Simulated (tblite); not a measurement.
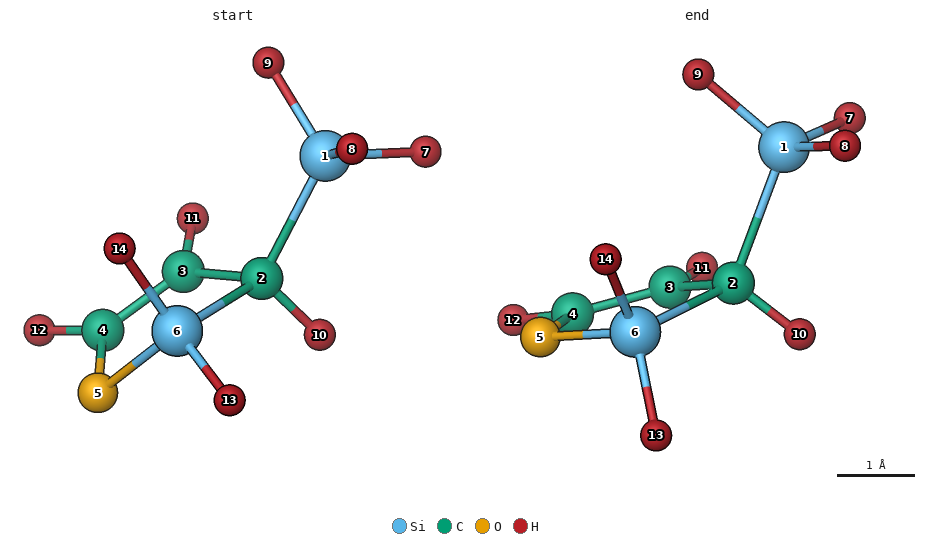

The structure of C$_{3}$H$_{8}$OSi$_{2}$ before (left) and after (right) a relaxation, at one scale.

Style: ball-and-stick. Shown from a free direction.

Method: GFN2-xTB geometry optimisation, gas phase in tblite 0.8.0. 

**What changed between the two?**

The largest move after the best rigid fit is that of H11, 0.88 Å. Largest moves by element: H 0.88 Å, O 0.79 Å, C 0.36 Å, Si 0.15 Å. Near-neighbour distances that change, for instance: O5–Si6 1.763 → 1.648 Å, Si1–C2 1.850 → 1.906 Å, C2–C3 1.455 → 1.499 Å, C2–Si6 1.875 → 1.914 Å. Among the angles between lasting bonds that change: C4–O5–Si6 104.3° → 112.1°, O5–C4–H12 120.2° → 114.2°, Si1–C2–C3 115.7° → 110.0°. Among other motions, torsion angles change about C2–Si6 by about 40°, O5–Si6 by about 35°, Si1–C2 by about 35°. The energy falls by 0.641 eV in 102 geometry steps. The run took 1 s on 1 thread of Arm Neoverse N1, with other jobs on the host.
